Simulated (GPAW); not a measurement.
# Settings that the conductance of a Co chain with one bond drawn out by 1.4 Å needs, part 5 of 6

Wanted: a convergence study of zero-bias transport through a Co chain with one bond drawn out by 1.4 Å, with run times.

GPAW 26.7.0; GPAW LCAO, PAW setups; Landauer transmission from Green's functions with principal layers (ASE), zero bias.

So far. Step 16 (Varying the grid spacing): The conductance equals that of the base run to 0.2 %. Step 17 (Grid spacing: h = 0.16): The conductance equals that of the base run to 0.2 %.

**18. Grid spacing: h = 0.14**

Input file run.py:

```python
import json
import numpy as np
from ase import Atoms
from ase.transport.calculators import TransportCalculator
from gpaw import GPAW, FermiDirac
from gpaw.lcao.tools import get_lcao_hamiltonian
from scipy.linalg import eigh

# The junction with lead layers at both ends, along the third cell vector
device = Atoms(
    ['Co', 'Co', 'Co', 'Co', 'Co', 'Co', 'Co', 'Co', 'Co', 'Co'],
    positions=[
        [4.50000, 4.50000, 1.07500],
        [4.50000, 4.50000, 3.22500],
        [4.50000, 4.50000, 5.37500],
        [4.50000, 4.50000, 7.52500],
        [4.50000, 4.50000, 9.67500],
        [4.50000, 4.50000, 13.22500],
        [4.50000, 4.50000, 15.37500],
        [4.50000, 4.50000, 17.52500],
        [4.50000, 4.50000, 19.67500],
        [4.50000, 4.50000, 21.82500]],
    cell=[[9.0, 0.0, 0.0], [0.0, 9.0, 0.0], [0.0, 0.0, 22.9]],
    pbc=True,
    magmoms=[2.0, 2.0, 2.0, 2.0, 2.0, 2.0, 2.0, 2.0, 2.0, 2.0])

# One principal layer of the lead: the first 3 atoms of the device
lead = Atoms(
    ['Co', 'Co', 'Co'],
    positions=[
        [4.50000, 4.50000, 1.07500],
        [4.50000, 4.50000, 3.22500],
        [4.50000, 4.50000, 5.37500]],
    cell=[[9.0, 0.0, 0.0], [0.0, 9.0, 0.0], [0.0, 0.0, 6.45]],
    pbc=True,
    magmoms=[2.0, 2.0, 2.0])

settings = dict(mode='lcao', basis='szp(dzp)', xc='LDA', h=0.14,
                occupations=FermiDirac(0.1), maxiter=250,
                mixer=dict(beta=0.05, nmaxold=8, weight=100.0),
                convergence=dict(density=0.0001))
energies = np.arange(-2, 2 + 1e-9, 0.05)
eta = 0.0001
n1, n2 = 1, 1
# k and -k transmit alike, so half of the mesh across the current serves
mesh = [(i, j) for i in range(n1) for j in range(n2) if (i, j) <= (-i % n1, -j % n2)]
weights = np.array([1 if (i, j) == (-i % n1, -j % n2) else 2 for i, j in mesh]) / (n1 * n2)

# [... helper functions left out ...]
fermi_lead = ground_state(lead, (1, 1, 18), 'lead.txt')
fermi_device = ground_state(device, (1, 1, 4), 'device.txt')
# [... loop over the mesh left out, but for ...]
        # Shift the lead onto the potential of the device's first layer
        shift = ((H[:, 0, 0] - H0[:, 0, 0]) / S0[0, 0]).real.mean()
# [...]
kT = 8.617333e-5 * 300
bias = [0.1, 0.2, 0.5, 1.0, 1.5, 2.0]
# [... integrals and printing left out ...]
```

On the command line:

```sh
OMP_NUM_THREADS=1 OPENBLAS_NUM_THREADS=1 python run.py
```

The program printed:

```text
basis functions: device 90, principal layer 27
Fermi level: lead -0.6776 eV, device -0.8116 eV; lead shifted by 0.0152 eV
largest coupling past the next layer 3.42e-05 eV, largest misfit of the first layer 0.077 eV
  E-E_F (eV)   T up        T down      [channel counts left out]
    -2.000    5.7334e-01  5.5492e-01
    -1.950    5.7112e-01  5.6147e-01
    -1.900    5.7048e-01  5.6794e-01
[...]
1.950    4.1998e-01  3.6098e-01
     2.000    4.1790e-01  3.6557e-01
conductance at 300 K: 0.49383 G0 a cell; thermopower 0.5426 uV/K
current from the zero-bias T(E) at 0.1 V: 3.8259 uA
current from the zero-bias T(E) at 0.2 V: 7.6499 uA
current from the zero-bias T(E) at 0.5 V: 19.085 uA
current from the zero-bias T(E) at 1.0 V: 37.73 uA
current from the zero-bias T(E) at 1.5 V: 54.865 uA
current from the zero-bias T(E) at 2.0 V: 70.659 uA
```

The job ended after 2.1 min (1 thread of Arm Neoverse V2, shared host; peak memory 2.5 GiB).

Each spin. The transmission, zone mean by energy, zero at the Fermi level:

| energy (eV) | T, spin up | T, spin down |
| --- | --- | --- |
| -2.0000 | 0.573 | 0.555 |
| -1.7500 | 0.580 | 0.589 |
| -1.5000 | 0.624 | 0.613 |
| -1.4000 | 0.636 | 0.618 |
| -1.2500 | 0.612 | 0.624 |
| -1.0000 | 0.453 | 0.636 |
| -0.7500 | 0.402 | 0.623 |
| -0.5000 | 0.422 | 0.599 |
| -0.2500 | 0.436 | 0.568 |
| 0.0000 | 0.446 | 0.542 |
| 0.2500 | 0.451 | 0.505 |
| 0.5000 | 0.454 | 0.400 |
| 0.5500 | 0.454 | 0.365 |
| 0.7500 | 0.453 | 0.137 |
| 1.0000 | 0.450 | 0.175 |
| 1.2500 | 0.444 | 0.243 |
| 1.5000 | 0.437 | 0.298 |
| 1.7500 | 0.428 | 0.338 |
| 2.0000 | 0.418 | 0.366 |

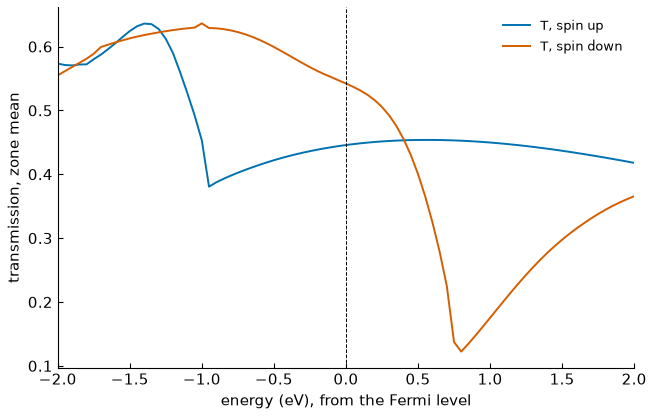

Transmission, zone mean, plotted against energy.

The conductance equals that of the base run to 0.2 %.

**19. Convergence in the grid spacing**

The runs and the base run on one axis.

This step: convergence of the conductance (GPAW 26.7.0).

Conductance against grid spacing:

| grid spacing (Å) | conductance (G₀) |
| --- | --- |
| 0.1400 | 0.494 |
| 0.1600 | 0.494 |
| 0.1800 | 0.494 |
| 0.2200 | 0.494 |
| 0.2600 | 0.494 |
| 0.3000 | 0.506 |

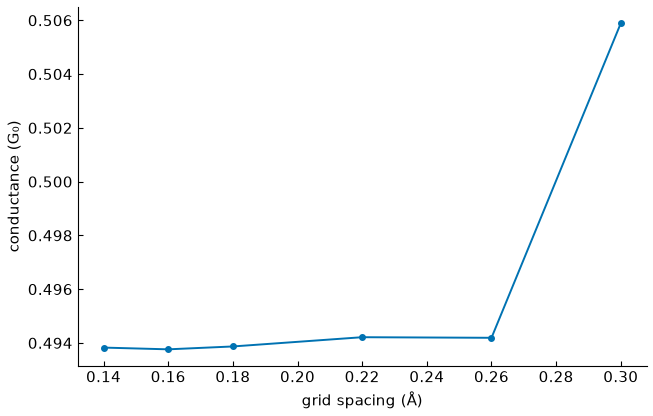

Conductance against grid spacing.

**20. Varying the k-points along the lead: lead_nz = 2**

The lead's own mesh along the current sets its density and potential; where the lead is aligned to the junction's end layer, a rigid shift drops out.

This step: GPAW LCAO, PAW setups; Landauer transmission from Green's functions with principal layers (ASE), zero bias (GPAW 26.7.0).

run.py: that of step 18 with these lines changed.

```diff
@@ -37,3 +37,3 @@
 
-settings = dict(mode='lcao', basis='szp(dzp)', xc='LDA', h=0.14,
+settings = dict(mode='lcao', basis='szp(dzp)', xc='LDA', h=0.18,
                 occupations=FermiDirac(0.1), maxiter=250,
@@ -49,3 +49,3 @@
 # [... helper functions left out ...]
-fermi_lead = ground_state(lead, (1, 1, 18), 'lead.txt')
+fermi_lead = ground_state(lead, (1, 1, 2), 'lead.txt')
 fermi_device = ground_state(device, (1, 1, 4), 'device.txt')
```

The program printed:

```text
basis functions: device 90, principal layer 27
Fermi level: lead -1.5442 eV, device -0.8117 eV; lead shifted by -0.5562 eV
largest coupling past the next layer 3.41e-05 eV, largest misfit of the first layer 0.989 eV
  E-E_F (eV)   T up        T down      [channel counts left out]
    -2.000    5.4384e-01  5.4766e-01
    -1.950    5.7399e-01  5.5414e-01
    -1.900    6.1170e-01  5.6074e-01
    -1.850    6.5379e-01  5.6749e-01
    -1.800    7.0320e-01  5.7448e-01
    -1.750    7.6787e-01  5.8191e-01
    -1.700    9.0664e-01  5.9028e-01
    -1.650    9.9678e-01  6.0073e-01
    -1.600    9.4264e-01  6.1240e-01
    -1.550    2.5852e-04  6.0958e-01
    -1.500    1.9053e-03  6.0701e-01
    -1.450    1.4357e-02  6.1051e-01
    -1.400    5.3091e-02  6.1632e-01
    -1.350    8.9792e-02  6.2122e-01
    -1.300    1.1541e-01  6.2478e-01
    -1.250    1.2448e-01  6.2852e-01
[...]
1.650    4.1938e-01  3.5420e-01
     1.700    4.1679e-01  3.5738e-01
     1.750    4.1426e-01  3.5983e-01
     1.800    4.1176e-01  3.6168e-01
     1.850    4.0932e-01  3.6301e-01
     1.900    4.0692e-01  3.6392e-01
     1.950    4.0456e-01  3.6448e-01
     2.000    4.0225e-01  3.6476e-01
conductance at 300 K: 0.56638 G0 a cell; thermopower 10.26 uV/K
current from the zero-bias T(E) at 0.1 V: 4.3621 uA
current from the zero-bias T(E) at 0.2 V: 8.5761 uA
current from the zero-bias T(E) at 0.5 V: 19.555 uA
current from the zero-bias T(E) at 1.0 V: 35.747 uA
current from the zero-bias T(E) at 1.5 V: 54.321 uA
current from the zero-bias T(E) at 2.0 V: 70.69 uA
```

Elapsed: 64 s, on 1 thread; peak memory 1.3 GiB.

Numbers from this step:

```yaml
conductance: 0.5664 G₀
largest_coupling_past_the_next_principal_layer: 3.41e-5 eV
largest_misfit_of_the_first_principal_layer: 0.9893 eV
shift_that_aligns_the_lead: -0.5562 eV
transmission_at_the_fermi_level_spin_up: 0.4739
transmission_at_the_fermi_level_spin_down: 0.6820
```

Each spin. Transmission, zone mean against energy, zero at the Fermi level:

| energy (eV) | T, spin up | T, spin down |
| --- | --- | --- |
| -2.0000 | 0.544 | 0.548 |
| -1.7500 | 0.768 | 0.582 |
| -1.6500 | 0.997 | 0.601 |
| -1.5000 | 0.00191 | 0.607 |
| -1.2500 | 0.124 | 0.629 |
| -1.1000 | 0.687 | 0.637 |
| -1.0000 | 0.413 | 0.637 |
| -0.7500 | 0.409 | 0.630 |
| -0.5000 | 0.437 | 0.601 |
| -0.2500 | 0.460 | 0.667 |
| -0.1000 | 0.469 | 0.759 |
| 0.0000 | 0.474 | 0.682 |
| 0.2500 | 0.479 | 0.0411 |
| 0.3000 | 0.479 | 0.00435 |
| 0.5000 | 0.476 | 0.777 |
| 0.5500 | 0.475 | 0.966 |
| 0.7500 | 0.467 | 0.153 |
| 1.0000 | 0.455 | 0.206 |
| 1.2500 | 0.441 | 0.289 |
| 1.5000 | 0.427 | 0.339 |
| 1.7500 | 0.414 | 0.360 |
| 2.0000 | 0.402 | 0.365 |

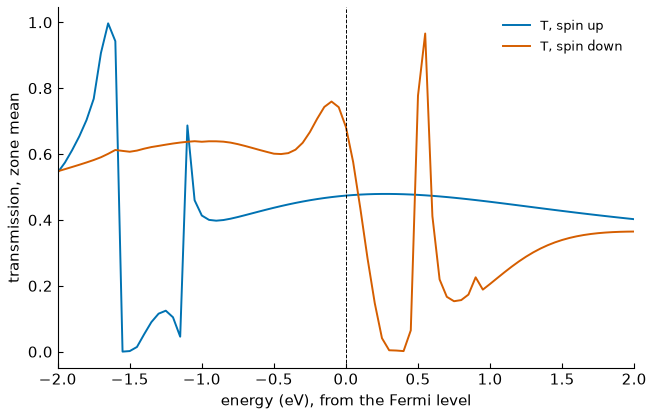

Transmission, zone mean, plotted against energy.

Not self-consistent under bias; the bias window is split evenly. The current through one cell, from the zero-bias transmission by bias:

| bias (V) | current through one cell, from the zero-bias transmission (μA) |
| --- | --- |
| 0.100 | 4.36 |
| 0.200 | 8.58 |
| 0.500 | 19.6 |
| 1.000 | 35.7 |
| 1.500 | 54.3 |
| 2.000 | 70.7 |

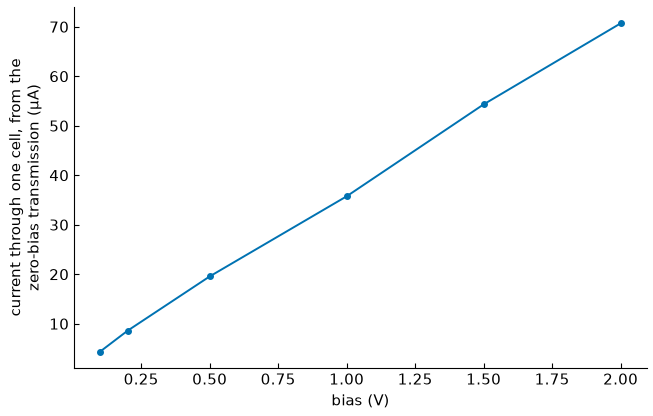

Current through one cell, from the zero-bias transmission against bias.

The conductance, 0.566 G₀, lies 15 % above that of the base run. The first layer now differs from the lead by 0.99 eV after a shift of -0.56 eV, a far poorer match of lead and junction than at the start, whatever the conductance shows.

**21. K-points along the lead: lead_nz = 4**

run.py: that of step 20 with these lines changed.

```diff
@@ -49,3 +49,3 @@
 # [... helper functions left out ...]
-fermi_lead = ground_state(lead, (1, 1, 2), 'lead.txt')
+fermi_lead = ground_state(lead, (1, 1, 4), 'lead.txt')
 fermi_device = ground_state(device, (1, 1, 4), 'device.txt')
```

The program printed:

```text
basis functions: device 90, principal layer 27
Fermi level: lead -0.6240 eV, device -0.8117 eV; lead shifted by 0.0413 eV
largest coupling past the next layer 3.42e-05 eV, largest misfit of the first layer 0.117 eV
  E-E_F (eV)   T up        T down      [channel counts left out]
    -2.000    5.7042e-01  5.5322e-01
    -1.950    5.6697e-01  5.5974e-01
    -1.900    5.6497e-01  5.6619e-01
    -1.850    5.6503e-01  5.7264e-01
    -1.800    5.6177e-01  5.7920e-01
    -1.750    5.7121e-01  5.8637e-01
    -1.700    5.7802e-01  6.0727e-01
    -1.650    5.8677e-01  6.0017e-01
    -1.600    5.9579e-01  6.0444e-01
    -1.550    6.0884e-01  6.0878e-01
    -1.500    6.2123e-01  6.1293e-01
    -1.450    6.3327e-01  6.1601e-01
    -1.400    6.4338e-01  6.1851e-01
    -1.350    6.4925e-01  6.2056e-01
    -1.300    6.4782e-01  6.2245e-01
    -1.250    6.3579e-01  6.2436e-01
[...]
1.650    4.3147e-01  3.1747e-01
     1.700    4.2966e-01  3.2540e-01
     1.750    4.2781e-01  3.3288e-01
     1.800    4.2590e-01  3.3987e-01
     1.850    4.2395e-01  3.4637e-01
     1.900    4.2196e-01  3.5238e-01
     1.950    4.1993e-01  3.5792e-01
     2.000    4.1786e-01  3.6302e-01
conductance at 300 K: 0.48772 G0 a cell; thermopower 0.1845 uV/K
current from the zero-bias T(E) at 0.1 V: 3.7797 uA
current from the zero-bias T(E) at 0.2 V: 7.5643 uA
current from the zero-bias T(E) at 0.5 V: 18.975 uA
current from the zero-bias T(E) at 1.0 V: 37.869 uA
current from the zero-bias T(E) at 1.5 V: 54.906 uA
current from the zero-bias T(E) at 2.0 V: 70.694 uA
```

Run time: 66 s. Hardware: 1 thread; peak memory 1.3 GiB.

This step gave:

- conductance: 0.4877 G₀
- largest coupling past the next principal layer: 3.42e-5 eV
- largest misfit of the first principal layer: 0.1174 eV
- shift that aligns the lead: 0.04131 eV
- transmission at the Fermi level, spin up: 0.4440
- transmission at the Fermi level, spin down: 0.5308

Each spin. Table of transmission, zone mean by energy, zero at the Fermi level:

| energy (eV) | T, spin up | T, spin down |
| --- | --- | --- |
| -2.0000 | 0.570 | 0.553 |
| -1.7500 | 0.571 | 0.586 |
| -1.5000 | 0.621 | 0.613 |
| -1.3500 | 0.649 | 0.621 |
| -1.2500 | 0.636 | 0.624 |
| -1.0000 | 0.439 | 0.633 |
| -0.7500 | 0.403 | 0.624 |
| -0.5000 | 0.422 | 0.599 |
| -0.2500 | 0.435 | 0.560 |
| 0.0000 | 0.444 | 0.531 |
| 0.2500 | 0.450 | 0.528 |
| 0.5000 | 0.452 | 0.423 |
| 0.6000 | 0.452 | 0.306 |
| 0.7500 | 0.452 | 0.154 |
| 1.0000 | 0.449 | 0.173 |
| 1.2500 | 0.444 | 0.238 |
| 1.5000 | 0.437 | 0.291 |
| 1.7500 | 0.428 | 0.333 |
| 2.0000 | 0.418 | 0.363 |

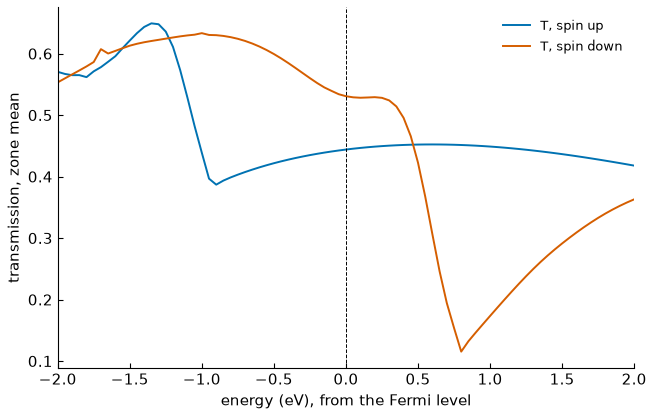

Transmission, zone mean, plotted against energy.

Not self-consistent under bias; the bias window is split evenly. The current through one cell, from the zero-bias transmission by bias:

| bias (V) | current through one cell, from the zero-bias transmission (μA) |
| --- | --- |
| 0.100 | 3.78 |
| 0.200 | 7.56 |
| 0.500 | 19.0 |
| 1.000 | 37.9 |
| 1.500 | 54.9 |
| 2.000 | 70.7 |

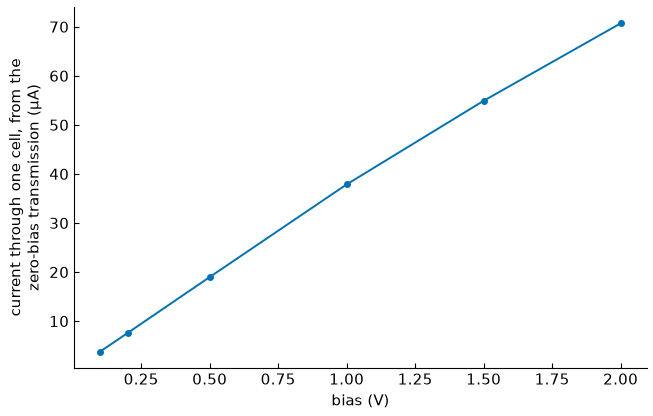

Current through one cell, from the zero-bias transmission against bias.

The conductance, 0.488 G₀, lies 1.2 % below that of the base run.

**22. K-points along the lead: lead_nz = 8**

run.py: that of step 21 with these lines changed.

```diff
@@ -49,3 +49,3 @@
 # [... helper functions left out ...]
-fermi_lead = ground_state(lead, (1, 1, 4), 'lead.txt')
+fermi_lead = ground_state(lead, (1, 1, 8), 'lead.txt')
 fermi_device = ground_state(device, (1, 1, 4), 'device.txt')
```

The program printed:

```text
basis functions: device 90, principal layer 27
Fermi level: lead -0.6670 eV, device -0.8117 eV; lead shifted by 0.0284 eV
largest coupling past the next layer 3.42e-05 eV, largest misfit of the first layer 0.106 eV
  E-E_F (eV)   T up        T down      [channel counts left out]
    -2.000    5.7716e-01  5.5831e-01
    -1.950    5.7548e-01  5.6492e-01
    -1.900    5.7457e-01  5.7136e-01
[...]
1.950    4.2160e-01  3.6282e-01
     2.000    4.1957e-01  3.6747e-01
conductance at 300 K: 0.49426 G0 a cell; thermopower 0.5983 uV/K
current from the zero-bias T(E) at 0.1 V: 3.8291 uA
current from the zero-bias T(E) at 0.2 V: 7.6555 uA
current from the zero-bias T(E) at 0.5 V: 19.087 uA
current from the zero-bias T(E) at 1.0 V: 37.691 uA
current from the zero-bias T(E) at 1.5 V: 54.782 uA
current from the zero-bias T(E) at 2.0 V: 70.513 uA
```

The job ended after 66 s (1 thread; peak memory 1.3 GiB).

The conductance equals that of the base run to 0.2 %.

(Part 5 of 6 ends here.)

[Logs are printed without paths, hosts, clocks, repeated set-up lines and the standing remarks that a program may print on its own settings, such as how far it seeks lower states.]

[Hosts, paths, dates, database ids (printed as entryN), source tags and the programs' standing remarks are cut or masked in the printed files.]
